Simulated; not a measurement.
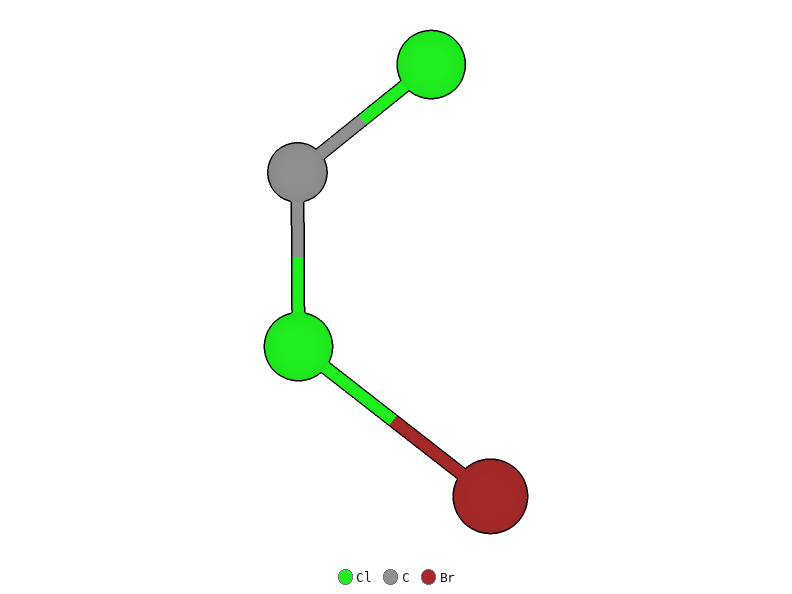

State: charge +1, singlet. The geometry was computed by an optimisation with PBE0-D4/def2-TZVP. No frequency run is at hand to confirm it as a minimum. Method: RKS PBE0-D4/def2-TZVPP.

Question: Estimate the HOMO energy (Kohn–Sham orbital).

Answer: −13.95 eV.

Question: What is the HOMO–LUMO gap?

Answer: 4.16 eV.

The PBE0-D4/def2-TZVPP run behind this (4 atoms in its input) needed 3.1 s of wall time on 2 threads of Arm Neoverse V2. The host was shared, so the time is rough. The program was a development build.
